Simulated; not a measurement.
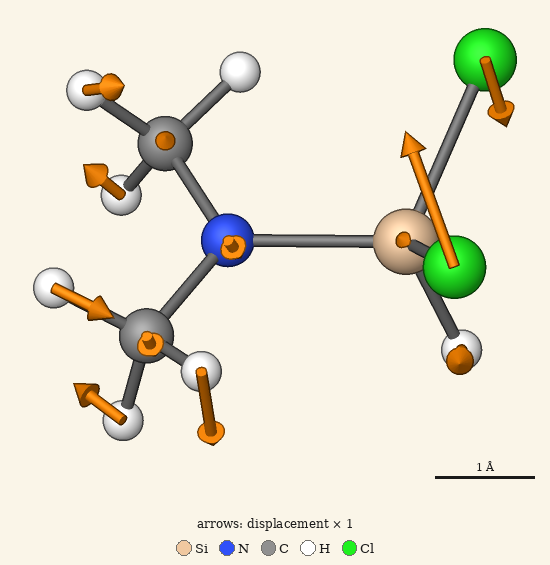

This is a relaxation of C$_{2}$H$_{7}$Cl$_{2}$NSi. The starting structure is drawn; orange arrows show the displacements, at their true length. The two geometries are superimposed by the best rigid fit.

The picture is a ball-and-stick view, seen from a free direction.

The run prepares the start of a later molecular dynamics calculation, from a guessed geometry.

The calculation used RKS r2SCAN-D4/STO-3G. (no spin polarisation; force threshold 0.02 eV/Å; at most 40 steps)

What did the optimiser do to the structure, and how much energy did it gain?

The atom that moves furthest after the best rigid fit is a Cl atom (1.48 Å). By element the largest moves are Cl 1.48 Å, H 1.28 Å, C 0.42 Å, N 0.40 Å, Si 0.16 Å. Near-neighbour distances that change, for instance: N–Si 1.820 → 1.737 Å, Cl–Si 2.130 → 2.100 Å, C–N 1.470 → 1.498 Å, H–Si 1.459 → 1.449 Å. Bond angles that change, for instance: C–N–C 120.0° → 111.2°, N–Si–Cl 109.5° → 114.7°, Si–N–C 120.0° → 115.8°. The energy falls by 45.6 kJ/mol in 19 accepted moves (20 points after the start). Largest force component: 3.8 eV/Å at the start, 0.0078 eV/Å at the end. The line search rejected the trial step at point 15 of the run, counted from 0. Cost: 51 s on 1 thread of AMD EPYC 9R45 96-Core Processor (Zen 5), with other jobs on the host, peak memory 0.2 GiB.

Limits of the set-up: STO-3G is a minimal basis, so the numbers are rough.
